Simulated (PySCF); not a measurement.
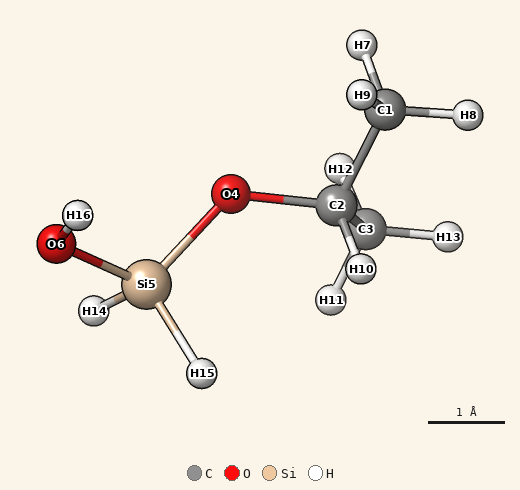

Fig. 1: The input geometry of run 1 (ball-and-stick view, seen at a tilt; atoms are numbered from 1 in the order of the input).

## Two runs on C₃H₁₀O₂Si

System: C₃H₁₀O₂Si.
Method of run 1: GIAO KT2/pcSseg-1 NMR shielding, non-relativistic, gas phase (PySCF 2.14.0).

The geometry comes from this level: PBE0-D3(BJ)/def2-SVP. Text and figures count atoms from 1; the logs count them from 0 in places.

Input, run 1:
```
{"job": {"kind": "nmr", "xc": "KT2", "basis": "pcSseg-1", "pop": false}, "charge": 0, "multiplicity": 1}
C     -1.307058    -1.256904    -0.513858
C     -0.506176    -0.128462     0.105845
C     -1.187911     1.221267    -0.039903
O      0.763353    -0.102320    -0.517285
Si     2.190505     0.421638     0.143896
O      3.425373    -0.550209    -0.373394
H     -1.444560    -1.075034    -1.590833
H     -2.297403    -1.344180    -0.042632
H     -0.777256    -2.213072    -0.394473
H     -0.376263    -0.340151     1.187144
H     -0.596388     2.015450     0.441634
H     -1.297057     1.475773    -1.105538
H     -2.186366     1.213857     0.422862
H      2.564393     1.782174    -0.319241
H      2.015774     0.388719     1.632567
H      3.304153    -1.496815    -0.255354
```

The first line tells a small driver script what to run in PySCF; the rest is the geometry in Å.

Hardware: 1 CPU thread, shared host.

Output (run 1):
```
coarse grid: 13256 points
cycle   1  E = -566.6941263496  dE =  5.266e-01  |g| = 1.152e+00  |ddm| = 3.391e+00
cycle   2  E = -565.7537512246  dE =  9.404e-01  |g| = 2.379e+00  |ddm| = 3.632e+00
cycle   3  E = -566.9363073623  dE = -1.183e+00  |g| = 2.367e-01  |ddm| = 3.101e+00
cycle   4  E = -566.9461025611  dE = -9.795e-03  |g| = 1.400e-01  |ddm| = 3.414e-01
cycle   5  E = -566.9497948376  dE = -3.692e-03  |g| = 4.968e-02  |ddm| = 1.325e-01
cycle   6  E = -566.9502437966  dE = -4.490e-04  |g| = 1.429e-02  |ddm| = 4.706e-02
cycle   7  E = -566.9502891540  dE = -4.536e-05  |g| = 2.731e-03  |ddm| = 1.404e-02
cycle   8  E = -566.9502906320  dE = -1.478e-06  |g| = 9.124e-04  |ddm| = 3.352e-03
final grid: 121688 points
cycle   9  E = -567.0510785473  dE = -1.879e-04  |g| = 1.967e-02  |ddm| = 4.405e-02
cycle  10  E = -567.0509360633  dE =  1.425e-04  |g| = 3.181e-02  |ddm| = 4.072e-02
cycle  11  E = -567.0511437548  dE = -2.077e-04  |g| = 4.728e-03  |ddm| = 3.016e-02
cycle  12  E = -567.0511471835  dE = -3.429e-06  |g| = 1.755e-03  |ddm| = 5.049e-03
cycle  13  E = -567.0511478383  dE = -6.548e-07  |g| = 2.660e-04  |ddm| = 1.405e-03
cycle  14  E = -567.0511478506  dE = -1.235e-08  |g| = 1.034e-04  |ddm| = 2.791e-04
cycle  15  E = -567.0511478525  dE = -1.841e-09  |g| = 2.509e-05  |ddm| = 8.877e-05
cycle  16  E = -567.0511478526  dE = -1.510e-10  |g| = 5.336e-06  |ddm| = 2.823e-05
converged SCF energy = -567.0511478526

GIAO shielding tensors (ppm)
atom      isotropic    diamagn.    paramagn.     s11        s22        s33       span
  0 C      156.211     248.594     -92.382    137.317    147.620    183.697     46.381
  1 C      111.576     244.162    -132.586     82.629    100.173    151.925     69.296
  2 C      154.413     249.966     -95.553    135.941    144.361    182.936     46.995
  3 O      218.764     400.847    -182.083    157.782    226.972    271.539    113.756
  4 Si     381.583     882.640    -501.058    360.136    372.058    412.554     52.418
  5 O      273.169     386.903    -113.734    227.090    273.561    318.856     91.766
  6 H       29.945      30.231      -0.286     27.469     28.228     34.138      6.669
  7 H       30.210      29.620       0.590     26.362     28.026     36.242      9.880
  8 H       29.831      30.491      -0.661     26.196     27.907     35.389      9.192
  9 H       27.066      33.034      -5.968     24.890     26.603     29.706      4.816
 10 H       30.080      31.239      -1.160     26.278     28.612     35.349      9.070
 11 H       29.944      30.643      -0.700     27.678     28.185     33.968      6.289
 12 H       30.126      30.047       0.079     26.184     27.935     36.258     10.075
 13 H       26.231      29.139      -2.908     22.381     24.732     31.579      9.198
 14 H       25.974      30.593      -4.620     22.754     24.932     30.236      7.482
 15 H       29.807      32.127      -2.319     22.275     26.376     40.771     18.496
```

Run 2 used a changed input.

The two runs side by side:

```csv
quantity,run 1,run 2
outcome,converged,converged
total energy (hartree),−567.051148,−559.886271
HOMO (eV),−6.70,−8.10
LUMO (eV),−0.12,0.95
dipole moment (D),2.05,2.22
shielding of C1 (ppm),156.2,157.4
shielding of C2 (ppm),111.6,115.4
shielding of C3 (ppm),154.4,156.3
shielding of O4 (ppm),218.8,238.1
shielding of Si5 (ppm),381.6,374.7
shielding of O6 (ppm),273.2,283.4
shielding of H15 (ppm),26.0,26.3
SCF iterations,16,14
basis functions,159,159
wall time (shared host),42 s,26 s
```

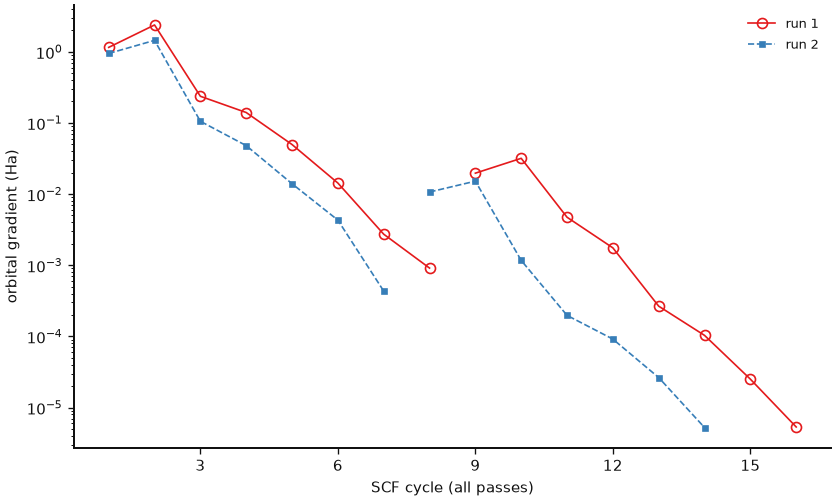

Fig. 2: Convergence of the two runs: orbital gradient against the SCF cycle. A break in a curve parts two SCF passes (coarse and final grid). Run 1 takes 16 cycles in all, and run 2 takes 14.

Which change of the input explains these differences?

The change (lines with − go, lines with + come):
```diff
-"xc": "KT2"
+"xc": "PBE0"
```

The total energies belong to different methods, so their difference says nothing on which is more stable or more accurate. The HOMO goes from −6.70 to −8.10 eV. The LUMO goes from −0.12 to 0.95 eV. The dipole moment goes from 2.05 to 2.22 D. Of all shieldings, the largest change is that of O4, by +19.4 ppm. The functional changes from KT2 to PBE0. Exact exchange removes part of the self-interaction error of semilocal functionals, which pushes filled and empty levels apart. The SCF takes 14 iterations against 16.

Output (run 2):
```
coarse grid: 13256 points
cycle   1  E = -559.6655497510  dE =  5.039e-01  |g| = 9.462e-01  |ddm| = 3.350e+00
cycle   2  E = -559.4430715745  dE =  2.225e-01  |g| = 1.445e+00  |ddm| = 1.841e+00
cycle   3  E = -559.8277432269  dE = -3.847e-01  |g| = 1.054e-01  |ddm| = 1.287e+00
cycle   4  E = -559.8296144096  dE = -1.871e-03  |g| = 4.798e-02  |ddm| = 1.051e-01
cycle   5  E = -559.8300726962  dE = -4.583e-04  |g| = 1.397e-02  |ddm| = 4.032e-02
cycle   6  E = -559.8301033862  dE = -3.069e-05  |g| = 4.306e-03  |ddm| = 1.117e-02
cycle   7  E = -559.8301069831  dE = -3.597e-06  |g| = 4.336e-04  |ddm| = 3.284e-03
final grid: 121688 points
cycle   8  E = -559.8862488171  dE = -2.473e-05  |g| = 1.069e-02  |ddm| = 2.248e-02
cycle   9  E = -559.8862275891  dE =  2.123e-05  |g| = 1.519e-02  |ddm| = 1.687e-02
cycle  10  E = -559.8862709861  dE = -4.340e-05  |g| = 1.169e-03  |ddm| = 1.020e-02
cycle  11  E = -559.8862712710  dE = -2.849e-07  |g| = 1.975e-04  |ddm| = 1.095e-03
cycle  12  E = -559.8862712778  dE = -6.829e-09  |g| = 9.162e-05  |ddm| = 2.200e-04
cycle  13  E = -559.8862712792  dE = -1.411e-09  |g| = 2.641e-05  |ddm| = 7.545e-05
cycle  14  E = -559.8862712793  dE = -1.251e-10  |g| = 5.241e-06  |ddm| = 2.228e-05
converged SCF energy = -559.8862712793

GIAO shielding tensors (ppm)
atom      isotropic    diamagn.    paramagn.     s11        s22        s33       span
  0 C      157.410     247.724     -90.314    138.608    149.741    183.880     45.272
  1 C      115.431     242.288    -126.857     87.180    103.276    155.838     68.658
  2 C      156.278     249.110     -92.832    138.541    146.914    183.377     44.836
  3 O      238.136     400.782    -162.645    179.905    250.622    283.881    103.976
  4 Si     374.690     879.682    -504.992    357.957    363.675    402.438     44.482
  5 O      283.415     387.325    -103.910    240.467    287.609    322.169     81.701
  6 H       29.967      29.982      -0.016     27.213     28.211     34.475      7.262
  7 H       30.365      29.583       0.781     26.380     28.079     36.635     10.256
  8 H       29.888      30.287      -0.400     26.013     27.997     35.654      9.641
  9 H       27.407      32.719      -5.312     24.963     26.942     30.315      5.351
 10 H       30.144      31.050      -0.906     26.118     28.701     35.612      9.494
 11 H       29.992      30.402      -0.410     27.455     28.123     34.397      6.942
 12 H       30.297      30.005       0.291     26.226     28.021     36.643     10.418
 13 H       26.508      29.174      -2.666     22.635     25.047     31.841      9.206
 14 H       26.343      30.564      -4.221     23.076     25.376     30.577      7.501
 15 H       29.789      32.059      -2.271     21.908     25.973     41.485     19.577
```
